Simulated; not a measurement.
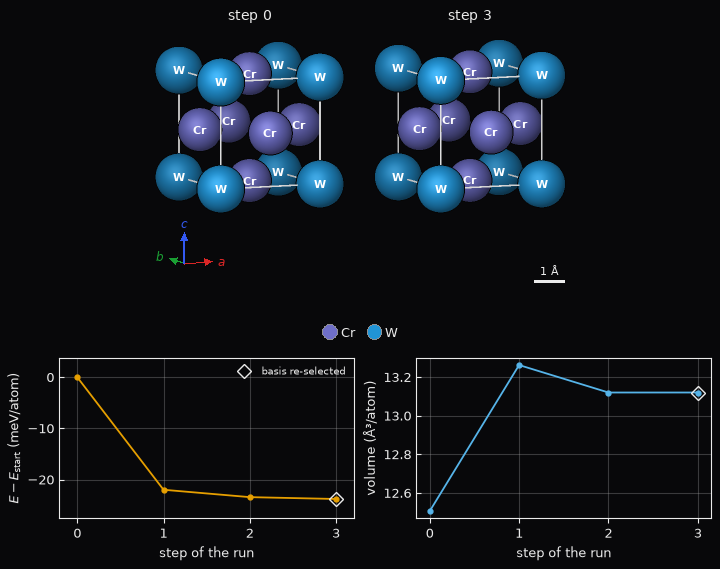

First and last geometry of a relaxation of a crystal of Cr3W (built on the Cu3Au (L1_2)_221 type) (coarse preliminary run), with the history of the run. A spheres-only model of the cell of the calculation, seen slightly off an axis.

Case: Cu3Au (L1_2) type (Pm-3m, No. 221).

These are results of DFT PBE, scalar-relativistic, plane waves, PAW, not measurements.

Input file:
```yaml
crystal:
  lattice:
    - [3.6846350164, 0.0, 0.0]
    - [0.0, 3.6846350164, 0.0]
    - [0.0, 0.0, 3.6846350164]
  atoms:
    - { symbol: Cr, position: [0.0, 0.5, 0.5] }
    - { symbol: Cr, position: [0.5, 0.0, 0.5] }
    - { symbol: Cr, position: [0.5, 0.5, 0.0] }
    - { symbol: W, position: [0.0, 0.0, 0.0] }
basis:
  ecutwfc: 420
kpoints:
  mp_grid: { grid: [6, 6, 6] }
hamiltonian:
  xc: pbe
scf:
  occupations: { method: gaussian, width: 0.1 }
  lower_state_search: "off"
output:
  forces: true
  stress: true
  eigenvalues: true
relax:
  adjacent_minimum: "off"
  f_tol: 0.04
  max_steps: 70
  cell: { stress_tol: 0.4 }
```

Launched with:
```bash
dft run input.yaml --threads 1 --pin off --max-ram 2560MiB --backend cpu --events-out ev --progress --plain --runs-dir out
```

Did the run converge, and what did it change?

Answer. It converged. The atoms keep their places relative to the cell (all moves are under 0.005 Å). The drawn cell changes as follows: a = b = c 3.685 → 3.744 Å (+1.6 %); the volume changes by +4.9 %. Among the contacts that change: Cr1–W4 2.605 → 2.647 Å, Cr1–Cr2 2.605 → 2.647 Å. The space group stays Pm-3m (No. 221). The energy falls by 23.8 meV per atom in 2 accepted moves (3 points after the start). All forces vanish by symmetry, so only the cell relaxes. The pressure goes from 13.11 to −0.16 GPa. The SCF was repeated once at an unchanged geometry on a basis and grid sized afresh for the cell, which shifted the energy by 0.4 meV per atom at most. The run took 10 s on 1 thread of Arm Neoverse V1, with other jobs on the host, peak memory 0.34 GiB.
